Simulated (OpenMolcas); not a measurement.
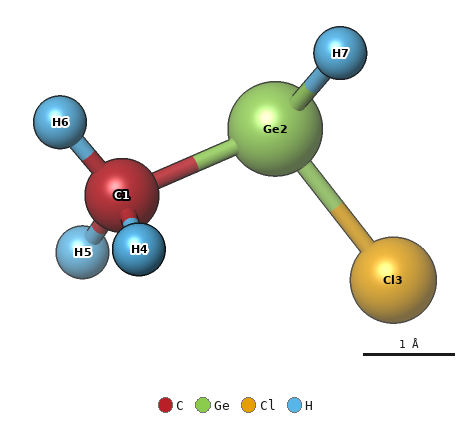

**Figure 1.** The structure as given in the input (ball-and-stick view, seen at a tilt; atoms are numbered from 1 in the order of the input). Sticks mark near contacts. Bond lengths as drawn: Cl–Ge 2.17 Å, C–Ge 1.96 Å, C–H 1.09 Å and Ge–H 1.55 Å.

# CH4ClGe: excited-state calculation (part 1 of 4)

CH4ClGe, multiplicity 2, SMILES [CH3][GeH][Cl], computed with CASPT2/ANO-S-VDZ (OpenMolcas 26.06).

The geometry comes from this level: PBE0-D4/def2-TZVP.

Input
```
>>> EXPORT MOLCAS_PRINT=2

&GATEWAY
 Coord = coord.xyz
 Basis = ANO-S-VDZ
 Group = NoSym
 RICD

&SEWARD

&RASSCF
 FileOrb = $CurrDir/step2.RasOrb
 Spin = 2
 Nactel = 3 0 0
 Inactive = 28
 Ras2 = 3
 CIRoot = 3 3 1
 OrbListing = Nothing
 OrbAppear = Compact

&CASPT2
 Multistate = all
 IPEA = 0.25
 Imaginary = 0.1
 Properties
```

File coord.xyz
```
7

C     -0.733100     0.438400    -0.261900
Ge     0.705400    -0.885500    -0.183100
Cl     1.017000    -1.361700     1.909500
H     -0.433400     1.314500     0.317300
H     -1.646200     0.021400     0.160800
H     -0.909900     0.729400    -1.298200
H      2.061400    -0.324500    -0.690100
```

Launched with:
```bash
export MOLCAS_MEM=1860
pymolcas step13.inp > step13.log
```

What the program printed
```
--- Start Module: gateway ---

                                              &GATEWAY

                       available to each process: 1.9 GB of memory, 1 thread

++    Symmetry information:
      ---------------------

                    Character Table for C1

                             E
                    a        1  x, y, xy, Rz, z, xz, Ry, yz, Rx, I
--

++    Basis set information:
      ----------------------

      Basis set label: C.ANO-S...3S2P.

      Electronic valence basis set:
      ------------------
      Associated Effective Charge   6.000000 au
      Associated Actual Charge      6.000000 au
      Nuclear Model: Point charge

      Shell  nPrim  nBasis  Cartesian Spherical Contaminant
         s      10       3        X
         p       6       2        X

      Basis set label: GE.ANO-S...5S4P1D.

      Electronic valence basis set:
      ------------------
      Associated Effective Charge  32.000000 au
      Associated Actual Charge     32.000000 au
      Nuclear Model: Point charge

      Shell  nPrim  nBasis  Cartesian Spherical Contaminant
         s      17       5        X
         p      15       4        X
         d       9       1                 X

      Basis set label: CL.ANO-S...4S3P.

      Electronic valence basis set:
      ------------------
      Associated Effective Charge  17.000000 au
      Associated Actual Charge     17.000000 au
      Nuclear Model: Point charge

      Shell  nPrim  nBasis  Cartesian Spherical Contaminant
         s      13       4        X
         p      10       3        X

      Basis set label: H.ANO-S...2S.

      Electronic valence basis set:
      ------------------
      Associated Effective Charge   1.000000 au
      Associated Actual Charge      1.000000 au
      Nuclear Model: Point charge

      Shell  nPrim  nBasis  Cartesian Spherical Contaminant
         s       7       2        X
--

++    Molecular structure info:
      -------------------------

                    ************************************************
                    **** Cartesian Coordinates / bohr, angstrom ****
                    ************************************************

     Center  Label                x              y              z                     x              y              z
        1      C1              -1.385358       0.828456      -0.494919             -0.733100       0.438400      -0.261900
        2      GE2              1.333013      -1.673352      -0.346009              0.705400      -0.885500      -0.183100
        3      CL3              1.921851      -2.573240       3.608432              1.017000      -1.361700       1.909500
        4      H4              -0.819007       2.484045       0.599610             -0.433400       1.314500       0.317300
        5      H5              -3.110867       0.040440       0.303868             -1.646200       0.021400       0.160800
        6      H6              -1.719462       1.378366      -2.453242             -0.909900       0.729400      -1.298200
        7      H7               3.895481      -0.613216      -1.304100              2.061400      -0.324500      -0.690100

                    ***************************************
                    *    InterNuclear Distances / bohr    *
                    ***************************************

               1 C1            2 GE2           3 CL3           4 H4            5 H5            6 H6
    1 C1       0.000000
    2 GE2      3.697399        0.000000
    3 CL3      6.272692        4.098064        0.000000
    4 H4       2.063910        4.775912        6.491645        0.000000
    5 H5       2.058254        4.807025        6.563515        3.363226        0.000000
    6 H6       2.061324        4.803230        8.100509        3.369459        3.365667        0.000000
    7 H7       5.533576        2.933952        5.645341        5.953448        7.218154        6.067497

               7 H7
    7 H7       0.000000

                    *******************************************
                    *    InterNuclear Distances / angstrom    *
                    *******************************************

               1 C1            2 GE2           3 CL3           4 H4            5 H5            6 H6
    1 C1       0.000000
    2 GE2      1.956579        0.000000
    3 CL3      3.319366        2.168602        0.000000
    4 H4       1.092174        2.527304        3.435230        0.000000
    5 H5       1.089181        2.543768        3.473262        1.779743        0.000000
    6 H6       1.090806        2.541760        4.286605        1.783041        1.781034        0.000000
    7 H7       2.928242        1.552580        2.987386        3.150429        3.819683        3.210781

               7 H7
    7 H7       0.000000

                    **************************************
                    *    Valence Bond Angles / degree    *
                    **************************************
                          Atom centers                 Phi
                      4 H4       1 C1       5 H5       109.35
                      4 H4       1 C1       6 H6       109.53
                      5 H5       1 C1       6 H6       109.57
--

            Nuclear Potential Energy            253.35972617 au

--- Stop Module: gateway /rc=_RC_ALL_IS_WELL_ ---
--- Module gateway spent 1 second ---

--- Start Module: seward ---

                                              &SEWARD

                       available to each process: 1.9 GB of memory, 1 thread

               SEWARD will generate:
                  Multipole Moment integrals up to order  2
                  Kinetic Energy integrals
                  Nuclear Attraction integrals (point charge)
                  One-Electron Hamiltonian integrals
                  Velocity integrals
                  Orbital angular momentum around (  1.1795  -1.6044   0.7348 )
                  Velocity quadrupole around (  1.1795  -1.6044   0.7348 )
                  RI decomposed two-electron repulsion integrals stored Cholesky style
                   - acCD auxiliary basis
                   - CD Threshold:   1.00E-04

                   Integrals are discarded if absolute value <: 1.00E-14
                   Integral cutoff threshold is set to       <: 1.00E-16

            Nuclear Potential Energy            253.35972617 au

      Basis set specifications :
      Symmetry species         a
      Basis functions           52

--- Stop Module: seward /rc=_RC_ALL_IS_WELL_ ---
--- Module seward spent 1 second ---

--- Start Module: rasscf ---

                                              &RASSCF

                       available to each process: 1.9 GB of memory, 1 thread

      Header of the ONEINT file:
      --------------------------

      OrdInt status: non-squared

      Cartesian coordinates in angstrom:
      -----------------------------------------------------
      No.  Label        X            Y            Z
      -----------------------------------------------------
       1   C1        -0.73310000   0.43840000  -0.26190000
       2   GE2        0.70540000  -0.88550000  -0.18310000
       3   CL3        1.01700000  -1.36170000   1.90950000
       4   H4        -0.43340000   1.31450000   0.31730000
       5   H5        -1.64620000   0.02140000   0.16080000
       6   H6        -0.90990000   0.72940000  -1.29820000
       7   H7         2.06140000  -0.32450000  -0.69010000
      -----------------------------------------------------
      Nuclear repulsion energy =  253.35972617

++    Wave function specifications:
      -----------------------------

      Number of closed shell electrons          56
      Number of electrons in active shells       3
      Max number of holes in RAS1 space          0
      Max nr of electrons in RAS3 space          0
      Number of inactive orbitals               28
      Number of active orbitals                  3
      Number of secondary orbitals              21
      Spin quantum number                      0.5
      State symmetry                             1
--

++    Orbital specifications:
      -----------------------

      Symmetry species                           1
                                                 a
      Frozen orbitals                            0
      Inactive orbitals                         28
      Active orbitals                            3
      RAS1 orbitals                              0
      RAS2 orbitals                              3
      RAS3 orbitals                              0
      Secondary orbitals                        21
      Deleted orbitals                           0
      Number of basis functions                 52
--

++    CI expansion specifications:
      ----------------------------

      Number of CSFs                             8
      Number of determinants                     9
      Number of root(s) required                 3
      Root chosen for geometry opt.              3
      CI roots used                              1     2     3
      weights                                0.333 0.333 0.333
      highest root included in the CI            3
      max. size of the explicit Hamiltonian      8
--

++    Optimization specifications:
      ----------------------------

      RASSCF algorithm: LK RI/DF
      Maximum number of macro iterations       200
      Maximum number of SX iterations          100
      Threshold for RASSCF energy            1.000E-08
      Threshold for max MO rotation          1.000E-01
      Threshold for max BLB element          1.000E-04
      Level shift parameter                  5.000E-01
      Make Quasi-Newton update
--

      The MO-coefficients are taken from the file:
      step2.RasOrb
      Title: RASSCF average (pseudo-natural) orbitals

      Total molecular charge    0.00

      ************************************************************************************************************************
      *                                            Wave function control section                                             *
      ************************************************************************************************************************

                                         RASSCF iterations: Energy and convergence statistics
                                         ----------------------------------------------------

          iter iter root      energy       change     param      element    value   shift minimum  type update hh:mm:ss
 Nr of preliminary CI iterations:   1
      Total energies have been shifted. Add                -2000.00 au
        1   1    3    0  -574.91832189    0.00E+00   5.84E-06   26  30 1 -2.68E-06   0.40   0.00    SX    NO    0:00:00
        2   1    2    0  -574.91832189   -1.46E-10   4.60E-06   26  30 1 -1.93E-06   0.40   0.00    SX    NO    0:00:00
        3   1    2    0  -574.91832189   -2.96E-11   3.61E-06   26  30 1 -1.38E-06   0.40   0.00    SX    NO    0:00:00
        4   1    2    0  -574.91832189   -2.41E-11   2.83E-06   26  30 1 -9.91E-07   0.40   0.00    SX    NO    0:00:00
      Convergence after  4 iterations
        5   1    2    0  -574.91832189   -1.14E-11   2.83E-06   26  30 1 -7.10E-07   0.40   0.00    SX    NO    0:00:00

      ************************************************************************************************************************
                                                      Wave function printout:
                       occupation of active orbitals, and spin coupling of open shells (u,d: Spin up or down)
      ************************************************************************************************************************

      Note: transformation to natural orbitals
      has been made, which may change the order of the CSFs.

      printout of CI-coefficients larger than  0.05 for root  1
      energy=   -2575.046389
      conf/sym  111     Coeff  Weight
             1  2u0   0.99986 0.99972

      printout of CI-coefficients larger than  0.05 for root  2
      energy=   -2574.854580
      conf/sym  111     Coeff  Weight
             2  u20  -0.62398 0.38935
             3  20u  -0.77831 0.60577

      printout of CI-coefficients larger than  0.05 for root  3
      energy=   -2574.853997
      conf/sym  111     Coeff  Weight
             2  u20  -0.77818 0.60556
             3  20u   0.62532 0.39102

      Natural orbitals and occupation numbers for root  1
      sym 1:   1.999731   0.999999   0.000270

      Natural orbitals and occupation numbers for root  2
      sym 1:   1.604173   0.783251   0.612576

      Natural orbitals and occupation numbers for root  3
      sym 1:   1.390419   1.212998   0.396582

      ************************************************************************************************************************
      *                                                    Final results                                                     *
      ************************************************************************************************************************

++    Final optimization conditions:
      ------------------------------

      Average CI energy                           -2574.91832189
      RASSCF energy for state  3                  -2574.85399691
      Super-CI energy                                -0.00000000
      RASSCF energy change                           -0.00000000
      Max change in MO coefficients              -3.860E-06
      Max non-diagonal density matrix element     2.833E-06
      Maximum BLB matrix element                 -7.104E-07
      (orbital pair  26,  30 in symmetry   1)
      Norm of electronic gradient            4.929E-02
--

      Final state energy(ies):
      ------------------------

::    RASSCF root number  1 Total energy:  -2575.04638897
::    RASSCF root number  2 Total energy:  -2574.85457981
::    RASSCF root number  3 Total energy:  -2574.85399691
      Von Neumann Entropy (Root   1) =  0.50193

      Mulliken population analysis for root number:  1
      -----------------------------------------------

++    Molecular charges:
      ------------------

      Mulliken charges per centre
      ---------------------------

                C1      GE2     CL3     H4      H5      H6      H7
      Total    6.6885 31.3874 17.3976  0.8031  0.7912  0.8003  1.1318

      N-E     -0.6885  0.6126 -0.3976  0.1969  0.2088  0.1997 -0.1318

      Total electronic charge=   59.000000

      Total            charge=   -0.000000
--

      Expectation values of various properties for root number:  1
      -----------------------------------------------------------

++    Molecular properties:
      ---------------------

      Charge (e):
                      =   -0.0000
      Dipole Moment (debye):
      Origin of the operator (angstrom)=    0.6242   -0.8490    0.3888
                   X= -1.1718E+00               Y=  1.4708E+00               Z= -3.2407E+00           Total=  3.7468E+00
      Quadrupole Moment (debye*angstrom):
      Origin of the operator (angstrom)=    0.6242   -0.8490    0.3888
                  XX= -3.9323E+01              XY= -1.7149E-01              XZ= -6.3396E-01              YY= -3.9318E+01
                  YZ=  1.1627E+00              ZZ= -4.3220E+01
      In traceless form (debye*angstrom)
                  XX=  1.9452E+00              XY= -2.5724E-01              XZ= -9.5094E-01              YY=  1.9537E+00
                  YZ=  1.7440E+00              ZZ= -3.8990E+00
--

      Mulliken spin population analysis for root number:  1
      ---------------------------------------------------

++    Molecular charges:
      ------------------

      Mulliken spin population per centre
      ---------------------------

                C1      GE2     CL3     H4      H5      H6      H7
      Total    0.0563  0.7928  0.0792  0.0193 -0.0018  0.0024  0.0518

      Total electronic spin=    1.000000
--

      LoProp population analysis for root number:  1
      -----------------------------------------------
```

The OpenMolcas run behind this (7 atoms in its input) took 9.3 s on one thread of AMD EPYC 7R43 (Zen 3). The host was shared with other jobs.
